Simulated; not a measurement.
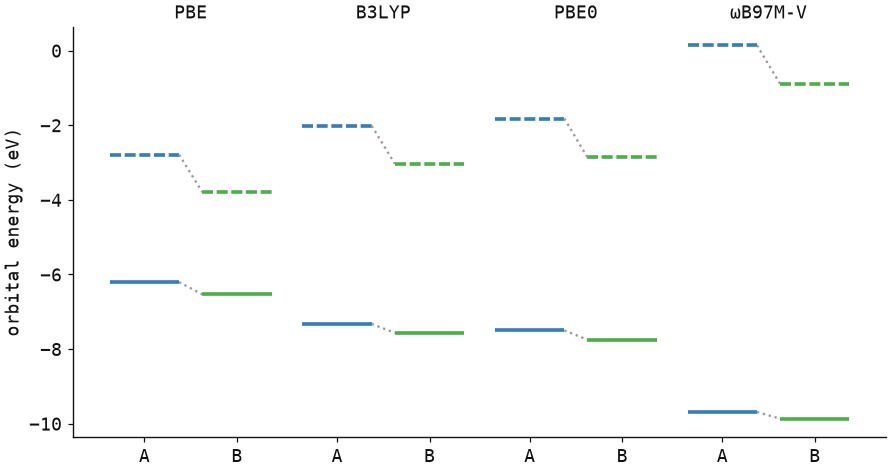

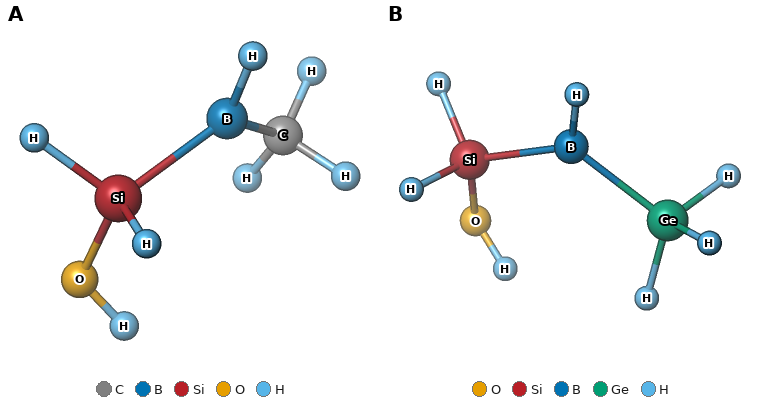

One change: A, CH₇BOSi (SMILES CB[SiH2]O), becomes B, BGeSiH₇O (SMILES O[SiH2][BH][GeH3]). CH₃ on B is replaced by GeH₃. HOMO (solid) and LUMO (dashed) computed in def2-TZVPP at PBE0-D4/def2-TZVP geometries, both minima by their frequencies, gas phase. Empty levels above zero depend strongly on the basis.

What does the change do to HOMO and LUMO?

PBE: the HOMO falls by 0.33 eV, the LUMO falls by 1.00 eV, and the separation goes from 3.42 to 2.74 eV. B3LYP: the HOMO falls by 0.24 eV, the LUMO falls by 1.02 eV, and the separation goes from 5.31 to 4.53 eV. PBE0: the HOMO falls by 0.25 eV, the LUMO falls by 1.04 eV, and the separation goes from 5.68 to 4.89 eV. ωB97M-V: the HOMO falls by 0.18 eV, the LUMO falls by 1.04 eV, and the separation goes from 9.83 to 8.98 eV.

Do the functionals agree on the effect?

They agree on the direction for both levels; the HOMO shift lies between −0.33 and −0.18 eV and the LUMO shift between −1.04 and −1.00 eV, while the separations themselves differ by up to 6.4 eV between functionals.

Note: one conformer of each flexible molecule.
